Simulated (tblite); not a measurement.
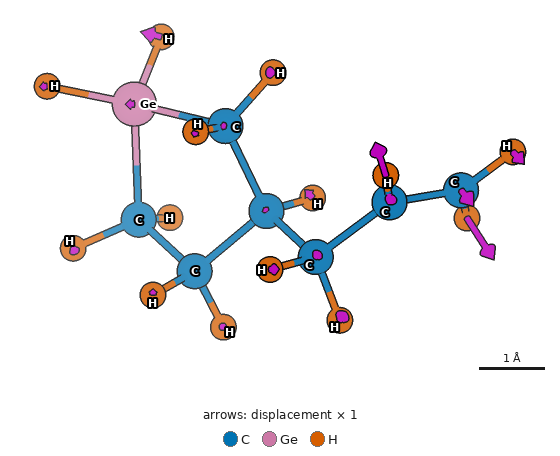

A relaxation of C7H14Ge. The starting structure is drawn; purple arrows show the displacements, at their true length. The two geometries are superimposed by the best rigid fit.

Style: ball-and-stick. Shown at a tilt.

Theory: GFN2-xTB geometry optimisation, gas phase (tblite). 

Question: Atoms of which element are displaced furthest, and by how much?

Answer: Hydrogen: up to 0.98 Å, against 0.40 Å for carbon.

Question: Describe the change and its energy.

Answer: The energy falls by 29.4 kJ/mol in 128 geometry steps. The atom that moves furthest after the best rigid fit is an H atom (0.98 Å). Largest moves by element: H 0.98 Å, C 0.40 Å, Ge 0.16 Å. Near-neighbour distances that change, for instance: C–Ge 1.931 → 1.982 Å, Ge–H 1.557 → 1.506 Å, C–H 1.118 → 1.093 Å, C–C 1.555 → 1.532 Å. Among the angles between lasting bonds that change: H–Ge–H 115.7° → 106.2°, Ge–C–H 110.0° → 114.2°, Ge–C–H 111.4° → 114.9°. Among other motions, torsion angles change about C–C by about 40°.

The GFN2-xTB geometry optimisation behind this (22 atoms in its input) needed 1.1 s of wall time on one thread of Arm Neoverse V1, with a peak memory of 0.18 GiB. The host was shared with other jobs.
